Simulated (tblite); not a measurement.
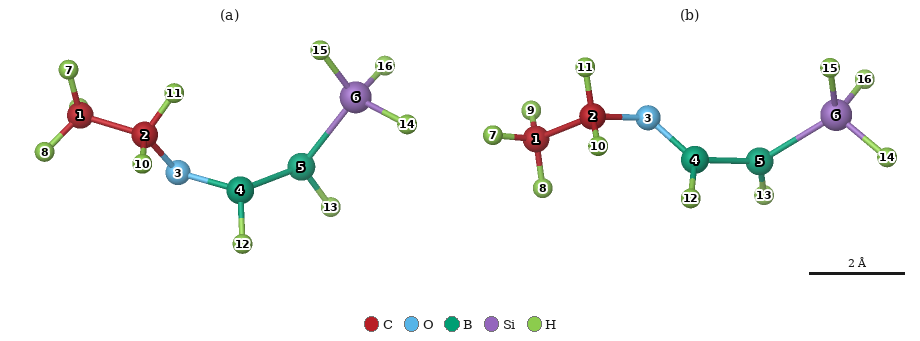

The structure of C₂H₁₀B₂OSi before (left) and after (right) a relaxation, at one scale.

Style: ball-and-stick. Shown face on.

Level of theory: tblite, GFN2-xTB geometry optimisation, gas phase. 

Question: Describe what moved and what it gained.

Answer: The largest move after the best rigid fit is that of H7, 1.58 Å. By element the largest moves are H 1.58 Å, O 1.23 Å, B 0.65 Å, Si 0.58 Å, C 0.53 Å. Near-neighbour distances that change, for instance: O3–B4 1.445 → 1.337 Å, C1–H8 1.126 → 1.088 Å, C2–H10 1.135 → 1.098 Å, C1–C2 1.491 → 1.525 Å. Among the angles between lasting bonds that change: C2–O3–B4 113.3° → 124.9°, O3–B4–B5 116.6° → 124.8°, H14–Si6–H15 111.3° → 103.9°. Among other motions, groups turn about C2–O3 by about 75°, C1–C2 by about 25°. The energy falls by 36.5 kcal/mol in 157 geometry steps.

Timing: the GFN2-xTB geometry optimisation behind this (16 atoms in its input) needed 1.4 s of wall time on one thread of Arm Neoverse N1, with a peak memory of 0.18 GiB. The host was shared with other jobs.
